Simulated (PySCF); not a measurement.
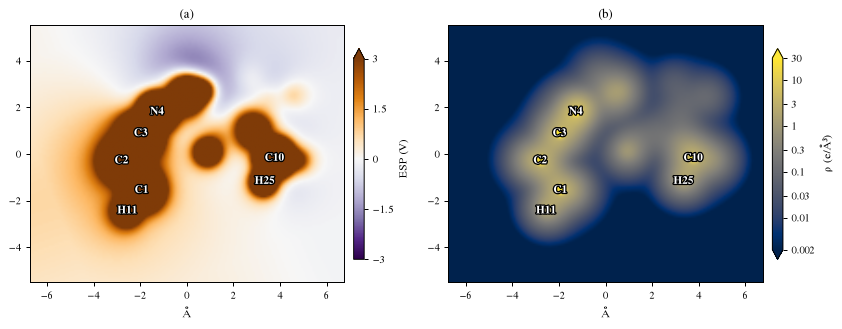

Figure 1: C$_{6}$H$_{15}$B$_{2}$NO (SMILES CCC#[N+][BH2-]OCB(C)C). (a) molecular electrostatic potential; (b) total electron density on the plane of atoms C2, C1 and H11.

Geometry: GFN2-xTB.

Computed with PBE0/pcSseg-1, SCF density, gas phase, non-relativistic in PySCF.

Input

```
{"job": {"kind": "nmr", "xc": "PBE0", "basis": "pcSseg-1"}, "charge": 0, "multiplicity": 1}
C      3.273927     1.094089     0.266082
C      3.615077    -0.389362     0.443230
C      2.416567    -1.166897     0.593496
N      1.446031    -1.772381     0.696865
B     -0.106142    -2.054942     0.298598
O     -0.311896    -1.165803    -0.783609
C     -0.652424     0.180772    -0.515089
B     -2.171273     0.483924    -0.152412
C     -3.272092    -0.612344    -0.378834
C     -2.541507     1.918640     0.392444
H      4.187546     1.666496     0.126400
H      2.635787     1.233684    -0.602847
H      2.754965     1.475002     1.142350
H      4.244966    -0.534895     1.325630
H      4.156194    -0.761121    -0.432064
H     -0.659930    -1.827343     1.333503
H     -0.086012    -3.183834    -0.058933
H      0.020569     0.589709     0.259531
H     -0.407585     0.744154    -1.431932
H     -4.237129    -0.388165     0.070436
H     -3.431001    -0.735430    -1.450405
H     -2.936722    -1.585341    -0.026218
H     -2.730582     1.847646     1.463920
H     -3.458726     2.304826    -0.047601
H     -1.759541     2.663063     0.255289
```

Run with:

```sh
OMP_NUM_THREADS=1 python probes_run.py task.json out
```

Question: Read the bonding off the picture.

Answer: The section cuts through C, N and H sites. C–N (1.15 Å): ρ is about 3.5 e/Å³ halfway. C–C (1.44 Å): ρ is about 1.9 e/Å³ halfway. C–H (1.09 Å): the density is about 2 e/Å³ at the midpoint. Outside the dense part of the molecule the potential is most negative (−1.6 V) near H17, which lies off the plane.

Cost: the PBE0/pcSseg-1 NMR shielding run behind this (25 atoms in its input) took 65 s (wall time) on one thread of Arm Neoverse V2, with a peak memory of 1.1 GiB. The host was shared, so the time is rough.
